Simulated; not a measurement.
The input:

```
crystal:
  lattice:
    - [6.513456, 0.07247, 0.239863]
    - [0.067822, 5.497974, 0.091817]
    - [0.250396, 0.098724, 6.419005]
  atoms:
    - { symbol: Cu, position: [0.0277848286, 0.9910650081, 0.035196023] }
    - { symbol: Cu, position: [0.0504974427, 0.5138933854, 0.0430720457] }
    - { symbol: Cu, position: [0.9604844101, 0.5136577796, 0.4649154111] }
    - { symbol: Cu, position: [0.2905796954, 0.7519111976, 0.2941744487] }
    - { symbol: Cu, position: [0.212059515, 0.2543205789, 0.7047996461] }
    - { symbol: Cu, position: [0.5463151776, 0.4983110784, 0.5313816757] }
    - { symbol: Cu, position: [0.2000448148, 0.7334319168, 0.7094302567] }
    - { symbol: Cu, position: [0.7852502303, 0.7586245594, 0.7900773044] }
    - { symbol: Ga, position: [0.4180254242, 0.9921777474, 0.9653381884] }
    - { symbol: Ga, position: [0.9793815364, 0.9794085512, 0.4769758711] }
    - { symbol: Ga, position: [0.2772900682, 0.2805259146, 0.3018432187] }
    - { symbol: Ga, position: [0.44969974, 0.4901569919, 0.9319312723] }
    - { symbol: Ga, position: [0.5232013355, 0.9756793437, 0.5485059183] }
    - { symbol: Ga, position: [0.7445279826, 0.2519979381, 0.2302316834] }
    - { symbol: Ga, position: [0.7123904357, 0.7395120739, 0.1938733604] }
    - { symbol: Ga, position: [0.8194058536, 0.2770918392, 0.7926364485] }
basis:
  ecutwfc: 420
kpoints:
  mp_grid: { grid: [5, 6, 5] }
hamiltonian:
  xc: pbe
scf:
  occupations: { method: gaussian, width: 0.1 }
  n_extra_bands: 8
output:
  forces: true
  stress: true
  eigenvalues: true
  populations: true
  dos:
    method: { smearing: { sigma: 0.1, scheme: gaussian } }
    projected: true
    de: 0.02
  write_density: true
  write_potential: true
  elf: true
  volumetric_format: npy
```

Launched with:
```bash
dft run input.yaml --threads 4 --pin off --max-ram 9216MiB --backend cpu --events-out ev --progress --plain --runs-dir out
```

What will the density of states look like?

It is a metal. The density of states at the Fermi level is about 4.9 per eV and cell (mean within 0.25 eV), or 0.31 per atom. By projected weight, the states within 0.3 eV of the Fermi level are Ga 4p (50 %), Ga 4s (25 %) and Cu 3d (15 %). Over the range shown, the centre of the Cu 3d weight lies 3.3 eV below the Fermi level, and the shell is essentially full.

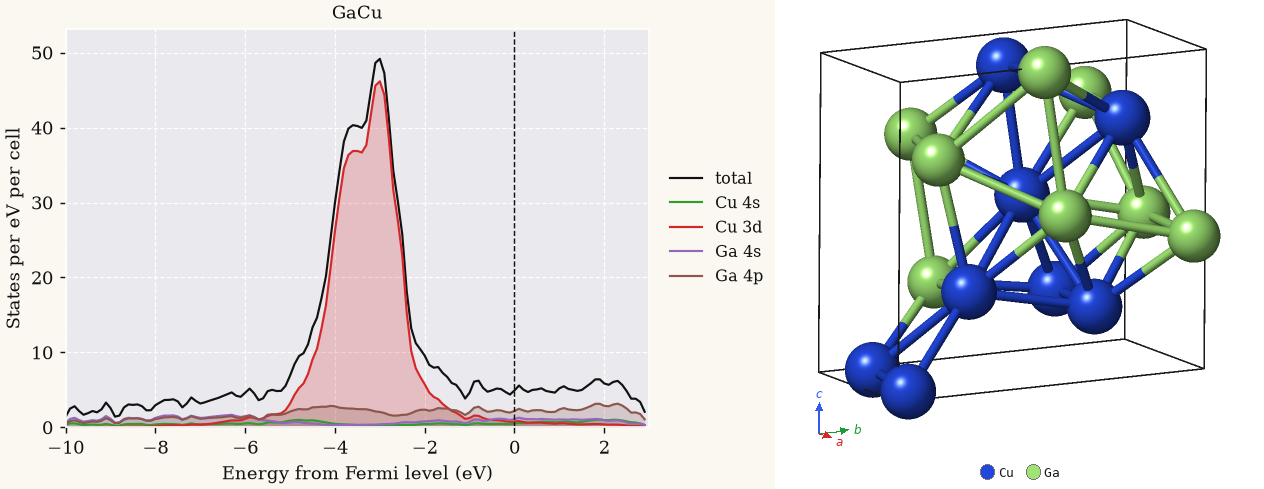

Density of states, beside the structure. Energies are counted from the Fermi level. The partial curves are projected on Löwdin-orthogonalised atomic shells.

Run time: the PBE single point behind this (16 atoms in its input) took 3.7 min of wall time on 4 threads of Intel Xeon at 2.5 GHz (Skylake/Cascade Lake), with a peak memory of 2.2 GiB. The host was shared with other jobs. The program was a development build.
